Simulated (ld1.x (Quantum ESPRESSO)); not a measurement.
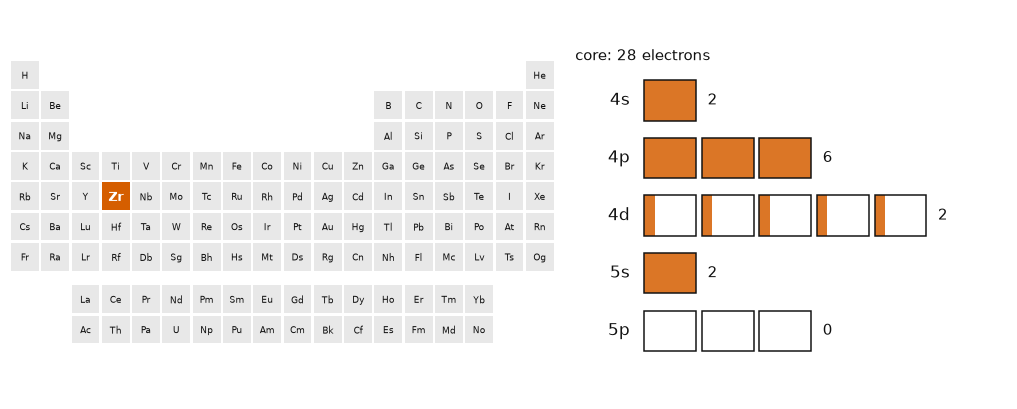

Left, the place of zirconium in the periodic table; right, the valence shells of the reference configuration: a box for each of the 2l + 1 orbitals, shaded by the share of the shell that is filled, with the electron count at the right.

# Pseudopotential generation: Zr (part 1 of 2)

System: zirconium (Zr, Z = 40), core [Ar] 3d10, reference valence 4s2 4p6 4d2 5s2 5p0, valence charge 12.
Method: ultrasoft potential, LDA (PZ), scalar-relativistic, made with ld1.x (Quantum ESPRESSO) 7.5.

## The input
```
 &input
   title='Zr', zed=40., rel=1, dft='PZ', iswitch=3,
   config='[Kr] 4d2 5s2 5p0',
   nld=3, rlderiv=3.30, eminld=-6.0, emaxld=5.0, deld=0.02
 /
 &inputp
   pseudotype=3, tm=.true., lloc=-1, rcloc=1.80,
   nlcc=.false.,
   which_augfun='PSQ', rmatch_augfun_nc=.true.,
   file_pseudopw='Zr.UPF', file_wfcaegen='ae.wfc', file_wfcncgen='nc.wfc', file_beta='beta', file_chi='chi', file_wfcusgen='us.wfc'
 /
6
4S  1  0   2.00   0.00  1.55  1.85  0.0
5S  2  0   2.00   0.00  1.55  1.85  0.0
4P  2  1   6.00   0.00  2.05  2.15  0.0
5P  3  1   0.00   0.00  2.05  2.15  0.0
4D  3  2   2.00   0.00  2.30  3.05  0.0
4D  3  2   0.00   3.50  2.30  3.05  0.0
 &test
   configts(1)='4s2 4p6 4d2 5s2 5p0'
 /
```

## Input of the test run
```
 &input
   title='Zr', zed=40., rel=1, dft='PZ', iswitch=2,
   config='[Kr] 4d2 5s2 5p0'
 /
 &test
   file_pseudo='Zr.UPF', nconf=10,
   configts(1)='4s2 4p6 4d2 5s2 5p0',
   configts(2)='4s2 4p6 4d2 5s1 5p0',
   configts(3)='4s2 4p6 4d2 5s0 5p0',
   configts(4)='4s2 4p6 4d1 5s0 5p0',
   configts(5)='4s2 4p6 4d2 5s1 5p1',
   configts(6)='4s2 4p6 4d1 5s2 5p0',
   configts(7)='4s2 4p6 4d1 5s2 5p1',
   configts(8)='4s2 4p5 4d2 5s2 5p0',
   configts(9)='4s2 4p6 4d2 5s2 5p0', lsdts(9)=1,
   configts(10)='4s2 4p6 4d2 5s1 5p0', lsdts(10)=1
 /
```

Hardware: 1 CPU thread, shared host.

Launched with:
```bash
ld1.x < Zr.in > Zr.out
```

## The program's output
```
     Program LD1 v.7.5
     --------------------------- All-electron run ----------------------------

     Zr
     scalar relativistic calculation

     atomic number is 40.00
     dft =PZ   lsd =0 sic =0 latt =0  beta=0.20 tr2=1.0E-14
     Exchange-correlation= PZ
                           (   1   1   0   0   0   0   0)
     mesh =1225 r(mesh) = 100.59681 a.u. xmin = -7.00 dx = 0.01250
     1 Ry =  13.60569312 eV, c = 137.03599908

     n l     nl                  e(Ry)          e(Ha)          e(eV)
     1 0     1S 1( 2.00)     -1308.2121      -654.1060    -17799.1317
     2 0     2S 1( 2.00)      -181.3068       -90.6534     -2466.8044
     2 1     2P 1( 6.00)      -161.8116       -80.9058     -2201.5592
     3 0     3S 1( 2.00)       -29.6668       -14.8334      -403.6376
     3 1     3P 1( 6.00)       -23.3167       -11.6583      -317.2397
     4 0     4S 1( 2.00)        -4.0066        -2.0033       -54.5120
     4 1     4P 1( 6.00)        -2.3887        -1.1944       -32.5004
     3 2     3D 1(10.00)       -12.8583        -6.4292      -174.9463
     4 2     4D 1( 2.00)        -0.2746        -0.1373        -3.7368
     5 0     5S 1( 2.00)        -0.3378        -0.1689        -4.5954
     5 1     5P 1( 0.00)        -0.1140        -0.0570        -1.5504

     final scf error:  5.0E-15 reached in  39 iterations

     Etot =   -7189.192687 Ry,   -3594.596343 Ha,  -97813.949498 eV

     Ekin =    7389.840295 Ry,    3694.920147 Ha,  100543.899282 eV
     Encl =  -17318.655363 Ry,   -8659.327681 Ha, -235632.310165 eV
     Eh   =    2959.438073 Ry,    1479.719037 Ha,   40265.206243 eV
     Exc  =    -219.815693 Ry,    -109.907846 Ha,   -2990.744857 eV

     normalization and overlap integrals

     s(1S/1S) =  1.000000  <r> =   0.0371  <r2> =    0.0019  r(max) =   0.0241
     s(2S/2S) =  1.000000  <r> =   0.1628  <r2> =    0.0312  r(max) =   0.1368
     s(2P/2P) =  1.000000  <r> =   0.1418  <r2> =    0.0246  r(max) =   0.1093
     s(3S/3S) =  1.000000  <r> =   0.4594  <r2> =    0.2420  r(max) =   0.4111
     s(3P/3P) =  1.000000  <r> =   0.4628  <r2> =    0.2497  r(max) =   0.4010
     s(4S/4S) =  1.000000  <r> =   1.2117  <r2> =    1.6673  r(max) =   1.0764
     s(4P/4P) =  1.000000  <r> =   1.3690  <r2> =    2.1551  r(max) =   1.1748
     s(3D/3D) =  1.000000  <r> =   0.4528  <r2> =    0.2481  r(max) =   0.3451
     s(4D/4D) =  1.000000  <r> =   2.2967  <r2> =    6.6053  r(max) =   1.6058
     s(5S/5S) =  1.000000  <r> =   3.6937  <r2> =   15.5874  r(max) =   3.1147
     s(5P/5P) =  1.000000  <r> =   5.0663  <r2> =   29.7732  r(max) =   4.1521

     ------------------------ End of All-electron run ------------------------

     --------------------- Generating US pseudopotential ---------------------

      Generating local potential from pseudized AE potential:
      Matching radius rcloc =   1.8000

      Local pseudo, rcloc= 1.797 Estimated cut-off energy=     7.68 Ry
      Wfc-us  4S rcutus= 1.842  Estimated cut-off energy=    15.87 Ry
      Wfc-us  5S rcutus= 1.842  Estimated cut-off energy=    31.62 Ry
      Wfc-us  4P rcutus= 2.141  Estimated cut-off energy=    18.49 Ry
      Wfc-us  5P rcutus= 2.141  Estimated cut-off energy=    34.17 Ry
      Wfc-us  4D rcutus= 3.038  Estimated cut-off energy=    12.62 Ry
      Wfc-us  4D rcutus= 3.038  Estimated cut-off energy=    15.24 Ry

     Q pseudized with Bessel functions
     Expected ecutrho=     141.2990 due to l1=  0   l2=  2

     ------------------- End of pseudopotential generation -------------------

     --------------------------- All-electron run ----------------------------

     Zr
     scalar relativistic calculation

     atomic number is 40.00
     dft =PZ   lsd =0 sic =0 latt =0  beta=0.20 tr2=1.0E-14
     Exchange-correlation= PZ
                           (   1   1   0   0   0   0   0)
     mesh =1225 r(mesh) = 100.59681 a.u. xmin = -7.00 dx = 0.01250
     1 Ry =  13.60569312 eV, c = 137.03599908

     n l     nl                  e(Ry)          e(Ha)          e(eV)
     1 0     1S 1( 2.00)     -1308.2121      -654.1060    -17799.1317
     2 0     2S 1( 2.00)      -181.3068       -90.6534     -2466.8044
     2 1     2P 1( 6.00)      -161.8116       -80.9058     -2201.5592
     3 0     3S 1( 2.00)       -29.6668       -14.8334      -403.6376
     3 1     3P 1( 6.00)       -23.3167       -11.6583      -317.2397
     4 0     4S 1( 2.00)        -4.0066        -2.0033       -54.5120
     4 1     4P 1( 6.00)        -2.3887        -1.1944       -32.5004
     3 2     3D 1(10.00)       -12.8583        -6.4292      -174.9463
     4 2     4D 1( 2.00)        -0.2746        -0.1373        -3.7368
     5 0     5S 1( 2.00)        -0.3378        -0.1689        -4.5954
     5 1     5P 1( 0.00)        -0.1140        -0.0570        -1.5504

     final scf error:  5.0E-15 reached in  39 iterations

     Etot =   -7189.192687 Ry,   -3594.596343 Ha,  -97813.949498 eV

     Ekin =    7389.840295 Ry,    3694.920147 Ha,  100543.899282 eV
     Encl =  -17318.655363 Ry,   -8659.327681 Ha, -235632.310165 eV
     Eh   =    2959.438073 Ry,    1479.719037 Ha,   40265.206243 eV
     Exc  =    -219.815693 Ry,    -109.907846 Ha,   -2990.744857 eV

     normalization and overlap integrals

     s(1S/1S) =  1.000000  <r> =   0.0371  <r2> =    0.0019  r(max) =   0.0241
     s(2S/2S) =  1.000000  <r> =   0.1628  <r2> =    0.0312  r(max) =   0.1368
     s(2P/2P) =  1.000000  <r> =   0.1418  <r2> =    0.0246  r(max) =   0.1093
     s(3S/3S) =  1.000000  <r> =   0.4594  <r2> =    0.2420  r(max) =   0.4111
     s(3P/3P) =  1.000000  <r> =   0.4628  <r2> =    0.2497  r(max) =   0.4010
     s(4S/4S) =  1.000000  <r> =   1.2117  <r2> =    1.6673  r(max) =   1.0764
     s(4P/4P) =  1.000000  <r> =   1.3690  <r2> =    2.1551  r(max) =   1.1748
     s(3D/3D) =  1.000000  <r> =   0.4528  <r2> =    0.2481  r(max) =   0.3451
     s(4D/4D) =  1.000000  <r> =   2.2967  <r2> =    6.6053  r(max) =   1.6058
     s(5S/5S) =  1.000000  <r> =   3.6937  <r2> =   15.5874  r(max) =   3.1147
     s(5P/5P) =  1.000000  <r> =   5.0663  <r2> =   29.7732  r(max) =   4.1521

     ------------------------ End of All-electron run ------------------------

     Computing logarithmic derivative in   3.29495
     Computing logarithmic derivative in   3.29495
     Computing the partial wave expansion
     R is outside the sphere for l=    0 j= 0.00
     R is outside the sphere for l=    0 j= 0.00
     R is outside the sphere for l=    1 j= 0.00
     R is outside the sphere for l=    1 j= 0.00
     R is outside the sphere for l=    2 j= 0.00
     R is outside the sphere for l=    2 j= 0.00

     ---------------------- Testing the pseudopotential ----------------------

     Zr
     scalar relativistic calculation

     atomic number is 40.00   valence charge is 12.00
     dft =PZ   lsd =0 sic =0 latt =0  beta=0.20 tr2=1.0E-14
     mesh =1225 r(mesh) = 100.59681 xmin = -7.00 dx = 0.01250

     n l     nl             e AE (Ry)        e PS (Ry)    De AE-PS (Ry)
     1 0     4S   1( 2.00)       -4.00656       -4.00612       -0.00044
     2 1     4P   1( 6.00)       -2.38873       -2.38838       -0.00036
     3 2     4D   1( 2.00)       -0.27465       -0.27464       -0.00001
     2 0     5S   1( 2.00)       -0.33776       -0.33775       -0.00001
     3 1     5P   1( 0.00)       -0.11395       -0.11395       -0.00000

     eps = 6.9E-15  iter = 20

     Etot =   -7189.192687 Ry,   -3594.596343 Ha,  -97813.949498 eV
     Etotps =   -94.661907 Ry,     -47.330954 Ha,   -1287.940862 eV

     Ekin =      25.646670 Ry,      12.823335 Ha,     348.940718 eV
     Encl =    -192.180659 Ry,     -96.090329 Ha,   -2614.751070 eV
     Ehrt =      74.534928 Ry,      37.267464 Ha,    1014.099364 eV
     Ecxc =     -11.116336 Ry,      -5.558168 Ha,    -151.245456 eV
     Epseu=       8.453489 Ry,       4.226745 Ha,     115.015583 eV

     ---------------------- End of pseudopotential test ----------------------
```

## Output of the test run (extracts)
```
     ---------------------- Testing the pseudopotential ----------------------

     Zr
     scalar relativistic calculation

     atomic number is 40.00   valence charge is 12.00
     dft =PZ   lsd =0 sic =0 latt =0  beta=0.20 tr2=1.0E-14
     mesh =1225 r(mesh) = 100.59681 xmin = -7.00 dx = 0.01250

     n l     nl             e AE (Ry)        e PS (Ry)    De AE-PS (Ry)
     1 0     4S   1( 2.00)       -4.00656       -4.00612       -0.00044
     2 1     4P   1( 6.00)       -2.38873       -2.38838       -0.00036
     3 2     4D   1( 2.00)       -0.27465       -0.27464       -0.00001
     2 0     5S   1( 2.00)       -0.33776       -0.33775       -0.00001
     3 1     5P   1( 0.00)       -0.11395       -0.11395       -0.00000

     eps = 7.2E-15  iter = 20

     Etot =   -7189.192687 Ry,   -3594.596343 Ha,  -97813.949498 eV
     Etotps =   -94.661907 Ry,     -47.330954 Ha,   -1287.940862 eV

     Ekin =      25.646670 Ry,      12.823335 Ha,     348.940718 eV
     Encl =    -192.180659 Ry,     -96.090329 Ha,   -2614.751070 eV
     Ehrt =      74.534928 Ry,      37.267464 Ha,    1014.099364 eV
     Ecxc =     -11.116336 Ry,      -5.558168 Ha,    -151.245456 eV
     Epseu=       8.453489 Ry,       4.226745 Ha,     115.015583 eV

     ---------------------- End of pseudopotential test ----------------------

     ---------------------- Testing the pseudopotential ----------------------

     Zr
     scalar relativistic calculation

     atomic number is 40.00   valence charge is 12.00
     dft =PZ   lsd =0 sic =0 latt =0  beta=0.20 tr2=1.0E-14
     mesh =1225 r(mesh) = 100.59681 xmin = -7.00 dx = 0.01250

     n l     nl             e AE (Ry)        e PS (Ry)    De AE-PS (Ry)
     1 0     4S   1( 2.00)       -4.50318       -4.50128       -0.00190
     2 1     4P   1( 6.00)       -2.88496       -2.88348       -0.00148
     3 2     4D   1( 2.00)       -0.74879       -0.74882        0.00003
     2 0     5S   1( 1.00)       -0.75141       -0.75131       -0.00009
     3 1     5P   1( 0.00)       -0.47326       -0.47315       -0.00012

     eps = 6.5E-16  iter = 18

     Etot =   -7188.652329 Ry,   -3594.326165 Ha,  -97806.597558 eV
     Etotps =   -94.121527 Ry,     -47.060764 Ha,   -1280.588617 eV
     dEtot_ae =       0.540358 Ry
     dEtot_ps =       0.540380 Ry,   Delta E=      -0.000023 Ry

     Ekin =      24.927554 Ry,      12.463777 Ha,     339.156649 eV
     Encl =    -186.283628 Ry,     -93.141814 Ha,   -2534.517881 eV
     Ehrt =      68.910529 Ry,      34.455264 Ha,     937.575504 eV
     Ecxc =     -10.786679 Ry,      -5.393339 Ha,    -146.760243 eV
     Epseu=       9.110697 Ry,       4.555349 Ha,     123.957354 eV

     ---------------------- End of pseudopotential test ----------------------

     ---------------------- Testing the pseudopotential ----------------------

     Zr
     scalar relativistic calculation

     atomic number is 40.00   valence charge is 12.00
     dft =PZ   lsd =0 sic =0 latt =0  beta=0.20 tr2=1.0E-14
     mesh =1225 r(mesh) = 100.59681 xmin = -7.00 dx = 0.01250

     n l     nl             e AE (Ry)        e PS (Ry)    De AE-PS (Ry)
     1 0     4S   1( 2.00)       -5.07909       -5.07449       -0.00460
     2 1     4P   1( 6.00)       -3.45843       -3.45486       -0.00356
     3 2     4D   1( 2.00)       -1.28719       -1.28696       -0.00023
     2 0     5S   1( 0.00)       -1.19612       -1.19578       -0.00034
     3 1     5P   1( 0.00)       -0.86332       -0.86289       -0.00042

     eps = 8.2E-16  iter =  9

     Etot =   -7187.679100 Ry,   -3593.839550 Ha,  -97793.356098 eV
     Etotps =   -93.148380 Ry,     -46.574190 Ha,   -1267.348269 eV
     dEtot_ae =       1.513587 Ry
     dEtot_ps =       1.513528 Ry,   Delta E=       0.000059 Ry

     Ekin =      23.744982 Ry,      11.872491 Ha,     323.066933 eV
     Encl =    -179.447114 Ry,     -89.723557 Ha,   -2441.502361 eV
     Ehrt =      62.932409 Ry,      31.466204 Ha,     856.239042 eV
     Ecxc =     -10.436513 Ry,      -5.218256 Ha,    -141.995988 eV
     Epseu=      10.057856 Ry,       5.028928 Ha,     136.844105 eV

     ---------------------- End of pseudopotential test ----------------------

     ---------------------- Testing the pseudopotential ----------------------

     Zr
     scalar relativistic calculation

     atomic number is 40.00   valence charge is 12.00
     dft =PZ   lsd =0 sic =0 latt =0  beta=0.20 tr2=1.0E-14
     mesh =1225 r(mesh) = 100.59681 xmin = -7.00 dx = 0.01250

     n l     nl             e AE (Ry)        e PS (Ry)    De AE-PS (Ry)
     1 0     4S   1( 2.00)       -6.00028       -5.99869       -0.00159
     2 1     4P   1( 6.00)       -4.35773       -4.35814        0.00041
     3 2     4D   1( 1.00)       -2.08574       -2.08502       -0.00073
     2 0     5S   1( 0.00)       -1.79193       -1.83508        0.04316  !
     3 1     5P   1( 0.00)       -1.38910       -1.38926        0.00015

     eps = 6.7E-16  iter = 12

     Etot =   -7186.001826 Ry,   -3593.000913 Ha,  -97770.535626 eV
     Etotps =   -91.471918 Ry,     -45.735959 Ha,   -1244.538848 eV
     dEtot_ae =       3.190861 Ry
     dEtot_ps =       3.189989 Ry,   Delta E=       0.000871 Ry

     Ekin =      23.735585 Ry,      11.867793 Ha,     322.939091 eV
     Encl =    -167.831424 Ry,     -83.915712 Ha,   -2283.462852 eV
     Ehrt =      54.240069 Ry,      27.120035 Ha,     737.973735 eV
     Ecxc =      -9.667370 Ry,      -4.833685 Ha,    -131.531273 eV
     Epseu=       8.051222 Ry,       4.025611 Ha,     109.542453 eV

     ---------------------- End of pseudopotential test ----------------------

     ---------------------- Testing the pseudopotential ----------------------

     Zr
     scalar relativistic calculation

     atomic number is 40.00   valence charge is 12.00
     dft =PZ   lsd =0 sic =0 latt =0  beta=0.20 tr2=1.0E-14
     mesh =1225 r(mesh) = 100.59681 xmin = -7.00 dx = 0.01250

     n l     nl             e AE (Ry)        e PS (Ry)    De AE-PS (Ry)
     1 0     4S   1( 2.00)       -4.09774       -4.09607       -0.00167
     2 1     4P   1( 6.00)       -2.47932       -2.47791       -0.00140
     3 2     4D   1( 2.00)       -0.35291       -0.35283       -0.00008
     2 0     5S   1( 1.00)       -0.39239       -0.39240        0.00002
     3 1     5P   1( 1.00)       -0.15736       -0.15735       -0.00001

     eps = 9.0E-15  iter = 20

     Etot =   -7188.963567 Ry,   -3594.481784 Ha,  -97810.832169 eV
     Etotps =   -94.432754 Ry,     -47.216377 Ha,   -1284.823073 eV
     dEtot_ae =       0.229119 Ry
     dEtot_ps =       0.229153 Ry,   Delta E=      -0.000034 Ry

     Ekin =      25.816650 Ry,      12.908325 Ha,     351.253415 eV
     Encl =    -191.128648 Ry,     -95.564324 Ha,   -2600.437738 eV
     Ehrt =      73.532340 Ry,      36.766170 Ha,    1000.458454 eV
     Ecxc =     -11.031251 Ry,      -5.515625 Ha,    -150.087811 eV
     Epseu=       8.378155 Ry,       4.189078 Ha,     113.990607 eV

     ---------------------- End of pseudopotential test ----------------------

     ---------------------- Testing the pseudopotential ----------------------

     Zr
     scalar relativistic calculation

     atomic number is 40.00   valence charge is 12.00
     dft =PZ   lsd =0 sic =0 latt =0  beta=0.20 tr2=1.0E-14
     mesh =1225 r(mesh) = 100.59681 xmin = -7.00 dx = 0.01250

     n l     nl             e AE (Ry)        e PS (Ry)    De AE-PS (Ry)
     1 0     4S   1( 2.00)       -4.72850       -4.73170        0.00320
     2 1     4P   1( 6.00)       -3.09663       -3.09984        0.00321
     3 2     4D   1( 1.00)       -0.90139       -0.90089       -0.00050
     2 0     5S   1( 2.00)       -0.82719       -0.82731        0.00013
     3 1     5P   1( 0.00)       -0.52657       -0.52713        0.00056

     eps = 6.5E-15  iter = 21

     Etot =   -7188.617800 Ry,   -3594.308900 Ha,  -97806.127760 eV
     Etotps =   -94.087488 Ry,     -47.043744 Ha,   -1280.125495 eV
     dEtot_ae =       0.574887 Ry
     dEtot_ps =       0.574419 Ry,   Delta E=       0.000468 Ry

     Ekin =      26.363685 Ry,      13.181843 Ha,     358.696214 eV
     Encl =    -183.098408 Ry,     -91.549204 Ha,   -2491.180750 eV
     Ehrt =      66.722845 Ry,      33.361423 Ha,     907.810554 eV
     Ecxc =     -10.506402 Ry,      -5.253201 Ha,    -142.946881 eV
     Epseu=       6.430791 Ry,       3.215395 Ha,      87.495368 eV

     ---------------------- End of pseudopotential test ----------------------

     ---------------------- Testing the pseudopotential ----------------------

     Zr
     scalar relativistic calculation

     atomic number is 40.00   valence charge is 12.00
     dft =PZ   lsd =0 sic =0 latt =0  beta=0.20 tr2=1.0E-14
     mesh =1225 r(mesh) = 100.59681 xmin = -7.00 dx = 0.01250

     n l     nl             e AE (Ry)        e PS (Ry)    De AE-PS (Ry)
     1 0     4S   1( 2.00)       -4.29301       -4.29387        0.00086
     2 1     4P   1( 6.00)       -2.66181       -2.66276        0.00095
     3 2     4D   1( 1.00)       -0.47679       -0.47536       -0.00143
     2 0     5S   1( 2.00)       -0.44224       -0.44216       -0.00008
     3 1     5P   1( 1.00)       -0.18198       -0.18216        0.00019

     eps = 5.5E-15  iter = 22

     Etot =   -7188.967407 Ry,   -3594.483703 Ha,  -97810.884408 eV
     Etotps =   -94.437494 Ry,     -47.218747 Ha,   -1284.887559 eV
     dEtot_ae =       0.225280 Ry
     dEtot_ps =       0.224414 Ry,   Delta E=       0.000866 Ry

     Ekin =      27.254352 Ry,      13.627176 Ha,     370.814356 eV
     Encl =    -188.394570 Ry,     -94.197285 Ha,   -2563.238700 eV
     Ehrt =      71.673305 Ry,      35.836652 Ha,     975.164989 eV
     Ecxc =     -10.800987 Ry,      -5.400494 Ha,    -146.954917 eV
     Epseu=       5.830406 Ry,       2.915203 Ha,      79.326714 eV

     ---------------------- End of pseudopotential test ----------------------

     ---------------------- Testing the pseudopotential ----------------------

     Zr
     scalar relativistic calculation

     atomic number is 40.00   valence charge is 12.00
     dft =PZ   lsd =0 sic =0 latt =0  beta=0.20 tr2=1.0E-14
     mesh =1225 r(mesh) = 100.59681 xmin = -7.00 dx = 0.01250

     n l     nl             e AE (Ry)        e PS (Ry)    De AE-PS (Ry)
     1 0     4S   1( 2.00)       -4.88712       -4.90538        0.01825  !
     2 1     4P   1( 5.00)       -3.23651       -3.25724        0.02072  !
     3 2     4D   1( 2.00)       -0.98534       -0.98996        0.00462
     2 0     5S   1( 2.00)       -0.85197       -0.85313        0.00116
     3 1     5P   1( 0.00)       -0.54007       -0.54061        0.00054

     eps = 2.8E-15  iter = 15

     Etot =   -7186.395012 Ry,   -3593.197506 Ha,  -97775.885194 eV
     Etotps =   -91.857611 Ry,     -45.928805 Ha,   -1249.786460 eV
     dEtot_ae =       2.797675 Ry
     dEtot_ps =       2.804297 Ry,   Delta E=      -0.006622 Ry

     Ekin =      24.177209 Ry,      12.088604 Ha,     328.947681 eV
     Encl =    -180.130990 Ry,     -90.065495 Ha,   -2450.806967 eV
     Ehrt =      65.250153 Ry,      32.625077 Ha,     887.773563 eV
     Ecxc =     -10.265324 Ry,      -5.132662 Ha,    -139.666853 eV
     Epseu=       9.111341 Ry,       4.555671 Ha,     123.966116 eV
```

(Continued in part 2.) Outcome of the run: generated, but the overlap operator is not positive, so unusable.

Time and hardware: the calculation behind this needed 4 s of wall time on one thread (processor not recorded).
